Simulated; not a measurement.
**Molecular dynamics of ZrH$_{3}$O$_{2}$F$_{3}$ (part 1 of 5)**

- system: ZrH$_{3}$O$_{2}$F$_{3}$
- method: RKS B3LYP-D4/def2-SVP

It belongs to a series of runs on one base structure; here: dynamics from the highest image of the converged band. Figures and captions count atoms from 1; the log counts them from 0 in places.

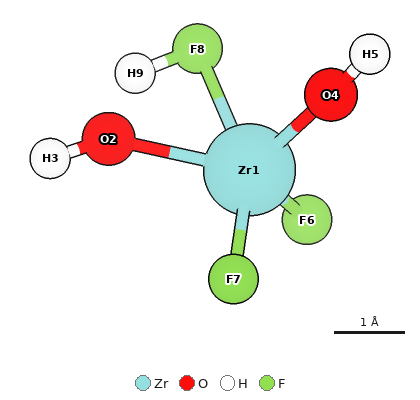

*The input geometry (ball-and-stick view, seen at a tilt; atoms are numbered from 1 in the order of the input). Sticks mark near contacts.*

Bond lengths as drawn: F–H 1.07 Å, F–Zr 1.91 to 2.28 Å, H–O 0.96 Å and O–Zr 1.91 to 2.08 Å.

**Key numbers**

```csv
quantity,value
outcome,finished
mean temperature over the second half,333 K
trajectory,"200 steps, 100 fs"
ensemble,nve
temperature in the input,300.0 K
time step,0.5 fs
potential energy (last step),−13574.1197 eV
mean-field energy (last step),−13573.8555 eV
largest force (length of the vector) (last step),2.319 eV/Å
hardware,"4 threads of Arm Neoverse V1, 24 GiB of memory available, shared host"
wall time,7.3 min (CPU time 28 min)
peak memory,0.28 GiB
```

**Remarks**

So short a trajectory is not equilibrated.

**Input**
```yaml
crystal:
  periodic: [false, false, false]
  atoms:
    - { symbol: Zr, position_ang: [0.069885, 0.116549, 0.00675] }
    - { symbol: O, position_ang: [-0.136362, 0.135096, 2.079913] }
    - { symbol: H, position_ang: [-0.539311, -0.333901, 2.816744] }
    - { symbol: O, position_ang: [1.722351, -0.486343, -0.734618] }
    - { symbol: H, position_ang: [2.577332, -0.768788, -1.064583] }
    - { symbol: F, position_ang: [-0.804633, 1.42637, -1.081607] }
    - { symbol: F, position_ang: [-1.104155, -1.384528, -0.197981] }
    - { symbol: F, position_ang: [1.04337, 1.805986, 1.187562] }
    - { symbol: H, position_ang: [0.586624, 1.226159, 1.96142] }
basis:
  gaussian: { orbitals: def2-SVP }
hamiltonian:
  xc: b3lyp
  dispersion: d4
md:
  timestep: 0.5
  n_steps: 200
  ensemble: nve
  temperature: 300.0
  initial_velocities: maxwell_boltzmann
  seed: 9601
```

Command:
```bash
dft run input.yaml --threads 4 --pin off --max-ram 5120MiB --backend cpu --events-out ev --progress --plain --runs-dir out
```

**The program's output**
```
Engine: dft, aarch64-unknown-linux-gnu
Functional definition: B3LYP
  parameter a0 = 0.2
  parameter ax = 0.72
  parameter ac = 0.81
  exchange = (1 - a0 - ax)*slater_x + ax*b88_x + a0*exact_x
  correlation = (1 - ac)*vwn_rpa_c + ac*lyp_c
1213 factors; integrals over basis functions are off by at most 2.6e-4 eV
mean field evaluation 1: about -13559.6155 eV, gradient 9.2e1 eV
mean field evaluation 2: about -13491.7086 eV, gradient 2.1e2 eV
mean field evaluation 4: about -13573.3064 eV, gradient 1.3e1 eV
mean field evaluation 8: about -13573.6180 eV, gradient 2.7e-1 eV
mean field evaluation 16: about -13573.6181 eV, gradient 1.9e-5 eV
mean field -13573.61810263 eV, -498.8212647428 hartree, gradient 1.9e-5 eV, S^2 0.000000; 0 other end points of the search recorded, 0 dependent functions left out
the calculation of the forces begins
reference -13573.61843964 eV, -498.8212771276 hartree; 29, 29 occupied and 87, 87 virtual orbitals, 1213 factors
md step     0: t =     0.00 fs  T =   300.0 K  F+E_penalty+E_count = -13573.88738726 eV  E_kin = 0.271446 eV  conserved = -13573.61594126 eV  (28 SCF iters)
these checks for a lower state are left out or cut short: starts, cluster_reference, orbital_swaps, neighbouring_geometries, increment
1213 factors; integrals over basis functions are off by at most 2.7e-4 eV
mean field -13573.61276672 eV, -498.8210686518 hartree, gradient 1.2e-5 eV, S^2 0.000000; 0 other end points of the search recorded, 0 dependent functions left out
the calculation of the forces begins
reference -13573.61310379 eV, -498.8210810390 hartree; 29, 29 occupied and 87, 87 virtual orbitals, 1213 factors
md step     1: t =     0.50 fs  T =   294.0 K  F+E_penalty+E_count = -13573.88181656 eV  E_kin = 0.266054 eV  conserved = -13573.61576286 eV  (32 SCF iters, 3 dispersion substeps)
[... from here on the SCF iterations and repeated set-up lines of each step are left out, up to the last step ...]
md step     2: t =     1.00 fs  T =   279.1 K  F+E_penalty+E_count = -13573.86793757 eV  E_kin = 0.252562 eV  conserved = -13573.61537579 eV  (33 SCF iters, 3 dispersion substeps)
md step     3: t =     1.50 fs  T =   261.5 K  F+E_penalty+E_count = -13573.85163132 eV  E_kin = 0.236650 eV  conserved = -13573.61498139 eV  (33 SCF iters, 3 dispersion substeps)
md step     4: t =     2.00 fs  T =   247.7 K  F+E_penalty+E_count = -13573.83893052 eV  E_kin = 0.224154 eV  conserved = -13573.61477699 eV  (33 SCF iters, 3 dispersion substeps)
md step     5: t =     2.50 fs  T =   241.1 K  F+E_penalty+E_count = -13573.83298537 eV  E_kin = 0.218136 eV  conserved = -13573.61484973 eV  (33 SCF iters, 3 dispersion substeps)
md step     6: t =     3.00 fs  T =   240.4 K  F+E_penalty+E_count = -13573.83270096 eV  E_kin = 0.217563 eV  conserved = -13573.61513819 eV  (33 SCF iters, 3 dispersion substeps)
md step     7: t =     3.50 fs  T =   241.1 K  F+E_penalty+E_count = -13573.83365190 eV  E_kin = 0.218171 eV  conserved = -13573.61548109 eV  (33 SCF iters, 3 dispersion substeps)
md step     8: t =     4.00 fs  T =   237.4 K  F+E_penalty+E_count = -13573.83054830 eV  E_kin = 0.214839 eV  conserved = -13573.61570900 eV  (33 SCF iters, 3 dispersion substeps)
md step     9: t =     4.50 fs  T =   225.7 K  F+E_penalty+E_count = -13573.81988997 eV  E_kin = 0.204180 eV  conserved = -13573.61571030 eV  (33 SCF iters, 3 dispersion substeps)
md step    10: t =     5.00 fs  T =   205.9 K  F+E_penalty+E_count = -13573.80173254 eV  E_kin = 0.186266 eV  conserved = -13573.61546639 eV  (33 SCF iters, 3 dispersion substeps)
md step    11: t =     5.50 fs  T =   182.2 K  F+E_penalty+E_count = -13573.77994467 eV  E_kin = 0.164872 eV  conserved = -13573.61507290 eV  (33 SCF iters, 3 dispersion substeps)
md step    12: t =     6.00 fs  T =   161.3 K  F+E_penalty+E_count = -13573.76064453 eV  E_kin = 0.145917 eV  conserved = -13573.61472722 eV  (33 SCF iters, 3 dispersion substeps)
md step    13: t =     6.50 fs  T =   148.7 K  F+E_penalty+E_count = -13573.74914269 eV  E_kin = 0.134513 eV  conserved = -13573.61462985 eV  (33 SCF iters, 3 dispersion substeps)
md step    14: t =     7.00 fs  T =   146.0 K  F+E_penalty+E_count = -13573.74691000 eV  E_kin = 0.132064 eV  conserved = -13573.61484571 eV  (33 SCF iters, 3 dispersion substeps)
md step    15: t =     7.50 fs  T =   149.6 K  F+E_penalty+E_count = -13573.75062724 eV  E_kin = 0.135383 eV  conserved = -13573.61524460 eV  (33 SCF iters, 3 dispersion substeps)
md step    16: t =     8.00 fs  T =   153.1 K  F+E_penalty+E_count = -13573.75415060 eV  E_kin = 0.138559 eV  conserved = -13573.61559182 eV  (33 SCF iters, 3 dispersion substeps)
md step    17: t =     8.50 fs  T =   150.7 K  F+E_penalty+E_count = -13573.75207798 eV  E_kin = 0.136378 eV  conserved = -13573.61569963 eV  (29 SCF iters, 3 dispersion substeps)
md step    18: t =     9.00 fs  T =   140.5 K  F+E_penalty+E_count = -13573.74265743 eV  E_kin = 0.127136 eV  conserved = -13573.61552147 eV  (32 SCF iters, 3 dispersion substeps)
md step    19: t =     9.50 fs  T =   125.3 K  F+E_penalty+E_count = -13573.72855771 eV  E_kin = 0.113401 eV  conserved = -13573.61515639 eV  (33 SCF iters, 3 dispersion substeps)
md step    20: t =    10.00 fs  T =   111.1 K  F+E_penalty+E_count = -13573.71535700 eV  E_kin = 0.100562 eV  conserved = -13573.61479468 eV  (33 SCF iters, 3 dispersion substeps)
md step    21: t =    10.50 fs  T =   103.9 K  F+E_penalty+E_count = -13573.70860546 eV  E_kin = 0.093982 eV  conserved = -13573.61462348 eV  (33 SCF iters, 3 dispersion substeps)
md step    22: t =    11.00 fs  T =   106.3 K  F+E_penalty+E_count = -13573.71094318 eV  E_kin = 0.096216 eV  conserved = -13573.61472727 eV  (34 SCF iters, 3 dispersion substeps)
md step    23: t =    11.50 fs  T =   116.9 K  F+E_penalty+E_count = -13573.72079188 eV  E_kin = 0.105747 eV  conserved = -13573.61504486 eV  (33 SCF iters, 3 dispersion substeps)
md step    24: t =    12.00 fs  T =   130.3 K  F+E_penalty+E_count = -13573.73326918 eV  E_kin = 0.117855 eV  conserved = -13573.61541393 eV  (33 SCF iters, 3 dispersion substeps)
md step    25: t =    12.50 fs  T =   140.4 K  F+E_penalty+E_count = -13573.74267812 eV  E_kin = 0.127016 eV  conserved = -13573.61566175 eV  (33 SCF iters, 3 dispersion substeps)
md step    26: t =    13.00 fs  T =   143.2 K  F+E_penalty+E_count = -13573.74522185 eV  E_kin = 0.129547 eV  conserved = -13573.61567461 eV  (33 SCF iters, 3 dispersion substeps)
md step    27: t =    13.50 fs  T =   138.5 K  F+E_penalty+E_count = -13573.74079290 eV  E_kin = 0.125354 eV  conserved = -13573.61543873 eV  (33 SCF iters, 3 dispersion substeps)
md step    28: t =    14.00 fs  T =   130.5 K  F+E_penalty+E_count = -13573.73313678 eV  E_kin = 0.118073 eV  conserved = -13573.61506393 eV  (33 SCF iters, 3 dispersion substeps)
md step    29: t =    14.50 fs  T =   125.3 K  F+E_penalty+E_count = -13573.72809112 eV  E_kin = 0.113335 eV  conserved = -13573.61475599 eV  (33 SCF iters, 3 dispersion substeps)
md step    30: t =    15.00 fs  T =   127.9 K  F+E_penalty+E_count = -13573.73040085 eV  E_kin = 0.115690 eV  conserved = -13573.61471036 eV  (33 SCF iters, 3 dispersion substeps)
md step    31: t =    15.50 fs  T =   139.0 K  F+E_penalty+E_count = -13573.74076705 eV  E_kin = 0.125793 eV  conserved = -13573.61497444 eV  (33 SCF iters, 3 dispersion substeps)
md step    32: t =    16.00 fs  T =   154.4 K  F+E_penalty+E_count = -13573.75515123 eV  E_kin = 0.139746 eV  conserved = -13573.61540490 eV  (33 SCF iters, 3 dispersion substeps)
md step    33: t =    16.50 fs  T =   167.1 K  F+E_penalty+E_count = -13573.76694276 eV  E_kin = 0.151175 eV  conserved = -13573.61576736 eV  (33 SCF iters, 3 dispersion substeps)
md step    34: t =    17.00 fs  T =   170.9 K  F+E_penalty+E_count = -13573.77053555 eV  E_kin = 0.154653 eV  conserved = -13573.61588252 eV  (33 SCF iters, 3 dispersion substeps)
md step    35: t =    17.50 fs  T =   164.0 K  F+E_penalty+E_count = -13573.76413118 eV  E_kin = 0.148425 eV  conserved = -13573.61570666 eV  (29 SCF iters, 3 dispersion substeps)
md step    36: t =    18.00 fs  T =   149.3 K  F+E_penalty+E_count = -13573.75045592 eV  E_kin = 0.135122 eV  conserved = -13573.61533440 eV  (33 SCF iters, 3 dispersion substeps)
md step    37: t =    18.50 fs  T =   133.0 K  F+E_penalty+E_count = -13573.73529336 eV  E_kin = 0.120342 eV  conserved = -13573.61495097 eV  (33 SCF iters, 3 dispersion substeps)
md step    38: t =    19.00 fs  T =   121.4 K  F+E_penalty+E_count = -13573.72460587 eV  E_kin = 0.109862 eV  conserved = -13573.61474378 eV  (33 SCF iters, 3 dispersion substeps)
md step    39: t =    19.50 fs  T =   118.1 K  F+E_penalty+E_count = -13573.72163086 eV  E_kin = 0.106826 eV  conserved = -13573.61480522 eV  (33 SCF iters, 3 dispersion substeps)
md step    40: t =    20.00 fs  T =   122.0 K  F+E_penalty+E_count = -13573.72545094 eV  E_kin = 0.110366 eV  conserved = -13573.61508480 eV  (33 SCF iters, 3 dispersion substeps)
md step    41: t =    20.50 fs  T =   128.6 K  F+E_penalty+E_count = -13573.73175673 eV  E_kin = 0.116328 eV  conserved = -13573.61542849 eV  (33 SCF iters, 3 dispersion substeps)
md step    42: t =    21.00 fs  T =   132.1 K  F+E_penalty+E_count = -13573.73522999 eV  E_kin = 0.119565 eV  conserved = -13573.61566513 eV  (33 SCF iters, 3 dispersion substeps)
md step    43: t =    21.50 fs  T =   128.8 K  F+E_penalty+E_count = -13573.73223395 eV  E_kin = 0.116555 eV  conserved = -13573.61567876 eV  (33 SCF iters, 3 dispersion substeps)
md step    44: t =    22.00 fs  T =   118.5 K  F+E_penalty+E_count = -13573.72263588 eV  E_kin = 0.107182 eV  conserved = -13573.61545350 eV  (33 SCF iters, 3 dispersion substeps)
md step    45: t =    22.50 fs  T =   104.9 K  F+E_penalty+E_count = -13573.71001285 eV  E_kin = 0.094917 eV  conserved = -13573.61509568 eV  (33 SCF iters, 3 dispersion substeps)
md step    46: t =    23.00 fs  T =    94.1 K  F+E_penalty+E_count = -13573.69993227 eV  E_kin = 0.085127 eV  conserved = -13573.61480573 eV  (33 SCF iters, 3 dispersion substeps)
md step    47: t =    23.50 fs  T =    90.7 K  F+E_penalty+E_count = -13573.69684920 eV  E_kin = 0.082083 eV  conserved = -13573.61476614 eV  (33 SCF iters, 3 dispersion substeps)
md step    48: t =    24.00 fs  T =    95.4 K  F+E_penalty+E_count = -13573.70135076 eV  E_kin = 0.086343 eV  conserved = -13573.61500745 eV  (33 SCF iters, 3 dispersion substeps)
md step    49: t =    24.50 fs  T =   104.3 K  F+E_penalty+E_count = -13573.70970843 eV  E_kin = 0.094329 eV  conserved = -13573.61537959 eV  (33 SCF iters, 3 dispersion substeps)
md step    50: t =    25.00 fs  T =   111.1 K  F+E_penalty+E_count = -13573.71614726 eV  E_kin = 0.100486 eV  conserved = -13573.61566076 eV  (33 SCF iters, 3 dispersion substeps)
md step    51: t =    25.50 fs  T =   111.1 K  F+E_penalty+E_count = -13573.71624172 eV  E_kin = 0.100545 eV  conserved = -13573.61569714 eV  (33 SCF iters, 3 dispersion substeps)
md step    52: t =    26.00 fs  T =   103.7 K  F+E_penalty+E_count = -13573.70933587 eV  E_kin = 0.093866 eV  conserved = -13573.61547026 eV  (33 SCF iters, 3 dispersion substeps)
md step    53: t =    26.50 fs  T =    92.6 K  F+E_penalty+E_count = -13573.69887730 eV  E_kin = 0.083788 eV  conserved = -13573.61508918 eV  (29 SCF iters, 3 dispersion substeps)
md step    54: t =    27.00 fs  T =    84.0 K  F+E_penalty+E_count = -13573.69072861 eV  E_kin = 0.075989 eV  conserved = -13573.61473940 eV  (34 SCF iters, 3 dispersion substeps)
md step    55: t =    27.50 fs  T =    83.6 K  F+E_penalty+E_count = -13573.69027727 eV  E_kin = 0.075678 eV  conserved = -13573.61459932 eV  (33 SCF iters, 3 dispersion substeps)
md step    56: t =    28.00 fs  T =    93.9 K  F+E_penalty+E_count = -13573.69967588 eV  E_kin = 0.084929 eV  conserved = -13573.61474722 eV  (33 SCF iters, 3 dispersion substeps)
md step    57: t =    28.50 fs  T =   112.2 K  F+E_penalty+E_count = -13573.71663981 eV  E_kin = 0.101524 eV  conserved = -13573.61511551 eV  (33 SCF iters, 3 dispersion substeps)
md step    58: t =    29.00 fs  T =   132.6 K  F+E_penalty+E_count = -13573.73548254 eV  E_kin = 0.119952 eV  conserved = -13573.61553013 eV  (33 SCF iters, 3 dispersion substeps)
md step    59: t =    29.50 fs  T =   148.1 K  F+E_penalty+E_count = -13573.74980478 eV  E_kin = 0.134004 eV  conserved = -13573.61580120 eV  (33 SCF iters, 3 dispersion substeps)
md step    60: t =    30.00 fs  T =   154.3 K  F+E_penalty+E_count = -13573.75545759 eV  E_kin = 0.139652 eV  conserved = -13573.61580552 eV  (33 SCF iters, 3 dispersion substeps)
md step    61: t =    30.50 fs  T =   151.3 K  F+E_penalty+E_count = -13573.75245828 eV  E_kin = 0.136918 eV  conserved = -13573.61553983 eV  (33 SCF iters, 3 dispersion substeps)
md step    62: t =    31.00 fs  T =   143.5 K  F+E_penalty+E_count = -13573.74499310 eV  E_kin = 0.129853 eV  conserved = -13573.61513977 eV  (33 SCF iters, 3 dispersion substeps)
md step    63: t =    31.50 fs  T =   137.5 K  F+E_penalty+E_count = -13573.73926266 eV  E_kin = 0.124430 eV  conserved = -13573.61483220 eV  (32 SCF iters, 3 dispersion substeps)
md step    64: t =    32.00 fs  T =   138.4 K  F+E_penalty+E_count = -13573.73999493 eV  E_kin = 0.125192 eV  conserved = -13573.61480339 eV  (33 SCF iters, 3 dispersion substeps)
md step    65: t =    32.50 fs  T =   146.5 K  F+E_penalty+E_count = -13573.74763288 eV  E_kin = 0.132566 eV  conserved = -13573.61506681 eV  (33 SCF iters, 3 dispersion substeps)
md step    66: t =    33.00 fs  T =   157.7 K  F+E_penalty+E_count = -13573.75813075 eV  E_kin = 0.142675 eV  conserved = -13573.61545572 eV  (33 SCF iters, 3 dispersion substeps)
md step    67: t =    33.50 fs  T =   165.5 K  F+E_penalty+E_count = -13573.76546446 eV  E_kin = 0.149717 eV  conserved = -13573.61574787 eV  (33 SCF iters, 3 dispersion substeps)
md step    68: t =    34.00 fs  T =   164.9 K  F+E_penalty+E_count = -13573.76504608 eV  E_kin = 0.149248 eV  conserved = -13573.61579768 eV  (33 SCF iters, 3 dispersion substeps)
md step    69: t =    34.50 fs  T =   155.2 K  F+E_penalty+E_count = -13573.75602932 eV  E_kin = 0.140440 eV  conserved = -13573.61558888 eV  (33 SCF iters, 3 dispersion substeps)
md step    70: t =    35.00 fs  T =   139.7 K  F+E_penalty+E_count = -13573.74161113 eV  E_kin = 0.126390 eV  conserved = -13573.61522096 eV  (33 SCF iters, 3 dispersion substeps)
md step    71: t =    35.50 fs  T =   124.5 K  F+E_penalty+E_count = -13573.72748060 eV  E_kin = 0.112615 eV  conserved = -13573.61486592 eV  (29 SCF iters, 3 dispersion substeps)
md step    72: t =    36.00 fs  T =   115.4 K  F+E_penalty+E_count = -13573.71912181 eV  E_kin = 0.104424 eV  conserved = -13573.61469738 eV  (33 SCF iters, 3 dispersion substeps)
md step    73: t =    36.50 fs  T =   115.3 K  F+E_penalty+E_count = -13573.71912163 eV  E_kin = 0.104319 eV  conserved = -13573.61480270 eV  (33 SCF iters, 3 dispersion substeps)
md step    74: t =    37.00 fs  T =   122.4 K  F+E_penalty+E_count = -13573.72584509 eV  E_kin = 0.110719 eV  conserved = -13573.61512635 eV  (33 SCF iters, 3 dispersion substeps)
md step    75: t =    37.50 fs  T =   131.3 K  F+E_penalty+E_count = -13573.73429218 eV  E_kin = 0.118793 eV  conserved = -13573.61549884 eV  (33 SCF iters, 3 dispersion substeps)
md step    76: t =    38.00 fs  T =   135.9 K  F+E_penalty+E_count = -13573.73871255 eV  E_kin = 0.122986 eV  conserved = -13573.61572648 eV  (33 SCF iters, 3 dispersion substeps)
md step    77: t =    38.50 fs  T =   132.5 K  F+E_penalty+E_count = -13573.73560961 eV  E_kin = 0.119925 eV  conserved = -13573.61568500 eV  (33 SCF iters, 3 dispersion substeps)
md step    78: t =    39.00 fs  T =   121.9 K  F+E_penalty+E_count = -13573.72565935 eV  E_kin = 0.110277 eV  conserved = -13573.61538241 eV  (33 SCF iters, 3 dispersion substeps)
md step    79: t =    39.50 fs  T =   108.9 K  F+E_penalty+E_count = -13573.71354681 eV  E_kin = 0.098574 eV  conserved = -13573.61497306 eV  (33 SCF iters, 3 dispersion substeps)
md step    80: t =    40.00 fs  T =   100.4 K  F+E_penalty+E_count = -13573.70555384 eV  E_kin = 0.090863 eV  conserved = -13573.61469065 eV  (33 SCF iters, 3 dispersion substeps)
md step    81: t =    40.50 fs  T =   100.9 K  F+E_penalty+E_count = -13573.70599689 eV  E_kin = 0.091294 eV  conserved = -13573.61470303 eV  (33 SCF iters, 3 dispersion substeps)
md step    82: t =    41.00 fs  T =   110.2 K  F+E_penalty+E_count = -13573.71470025 eV  E_kin = 0.099707 eV  conserved = -13573.61499298 eV  (33 SCF iters, 3 dispersion substeps)
md step    83: t =    41.50 fs  T =   123.6 K  F+E_penalty+E_count = -13573.72724317 eV  E_kin = 0.111865 eV  conserved = -13573.61537821 eV  (33 SCF iters, 3 dispersion substeps)
md step    84: t =    42.00 fs  T =   134.9 K  F+E_penalty+E_count = -13573.73768341 eV  E_kin = 0.122033 eV  conserved = -13573.61564998 eV  (33 SCF iters, 3 dispersion substeps)
md step    85: t =    42.50 fs  T =   139.4 K  F+E_penalty+E_count = -13573.74177597 eV  E_kin = 0.126088 eV  conserved = -13573.61568766 eV  (33 SCF iters, 3 dispersion substeps)
md step    86: t =    43.00 fs  T =   136.4 K  F+E_penalty+E_count = -13573.73890630 eV  E_kin = 0.123417 eV  conserved = -13573.61548901 eV  (33 SCF iters, 3 dispersion substeps)
md step    87: t =    43.50 fs  T =   129.3 K  F+E_penalty+E_count = -13573.73217384 eV  E_kin = 0.117026 eV  conserved = -13573.61514744 eV  (33 SCF iters, 3 dispersion substeps)
md step    88: t =    44.00 fs  T =   123.9 K  F+E_penalty+E_count = -13573.72691508 eV  E_kin = 0.112097 eV  conserved = -13573.61481819 eV  (33 SCF iters, 3 dispersion substeps)
md step    89: t =    44.50 fs  T =   125.5 K  F+E_penalty+E_count = -13573.72824541 eV  E_kin = 0.113581 eV  conserved = -13573.61466456 eV  (29 SCF iters, 3 dispersion substeps)
md step    90: t =    45.00 fs  T =   136.8 K  F+E_penalty+E_count = -13573.73851833 eV  E_kin = 0.123740 eV  conserved = -13573.61477875 eV  (33 SCF iters, 3 dispersion substeps)
md step    91: t =    45.50 fs  T =   155.6 K  F+E_penalty+E_count = -13573.75593315 eV  E_kin = 0.140815 eV  conserved = -13573.61511791 eV  (33 SCF iters, 3 dispersion substeps)
md step    92: t =    46.00 fs  T =   176.5 K  F+E_penalty+E_count = -13573.77522492 eV  E_kin = 0.159710 eV  conserved = -13573.61551517 eV  (33 SCF iters, 3 dispersion substeps)
md step    93: t =    46.50 fs  T =   192.8 K  F+E_penalty+E_count = -13573.79024911 eV  E_kin = 0.174484 eV  conserved = -13573.61576545 eV  (33 SCF iters, 3 dispersion substeps)
md step    94: t =    47.00 fs  T =   200.5 K  F+E_penalty+E_count = -13573.79713975 eV  E_kin = 0.181405 eV  conserved = -13573.61573500 eV  (33 SCF iters, 3 dispersion substeps)
md step    95: t =    47.50 fs  T =   200.0 K  F+E_penalty+E_count = -13573.79635935 eV  E_kin = 0.180922 eV  conserved = -13573.61543754 eV  (33 SCF iters, 3 dispersion substeps)
md step    96: t =    48.00 fs  T =   196.1 K  F+E_penalty+E_count = -13573.79245073 eV  E_kin = 0.177405 eV  conserved = -13573.61504538 eV  (33 SCF iters, 3 dispersion substeps)
md step    97: t =    48.50 fs  T =   195.2 K  F+E_penalty+E_count = -13573.79139141 eV  E_kin = 0.176593 eV  conserved = -13573.61479793 eV  (33 SCF iters, 3 dispersion substeps)
md step    98: t =    49.00 fs  T =   201.3 K  F+E_penalty+E_count = -13573.79696115 eV  E_kin = 0.182115 eV  conserved = -13573.61484593 eV  (33 SCF iters, 3 dispersion substeps)
md step    99: t =    49.50 fs  T =   213.6 K  F+E_penalty+E_count = -13573.80846210 eV  E_kin = 0.193314 eV  conserved = -13573.61514819 eV  (33 SCF iters, 3 dispersion substeps)
md step   100: t =    50.00 fs  T =   227.4 K  F+E_penalty+E_count = -13573.82129668 eV  E_kin = 0.205777 eV  conserved = -13573.61551957 eV  (33 SCF iters, 3 dispersion substeps)
md step   101: t =    50.50 fs  T =   236.5 K  F+E_penalty+E_count = -13573.82973507 eV  E_kin = 0.213966 eV  conserved = -13573.61576940 eV  (33 SCF iters, 3 dispersion substeps)
```
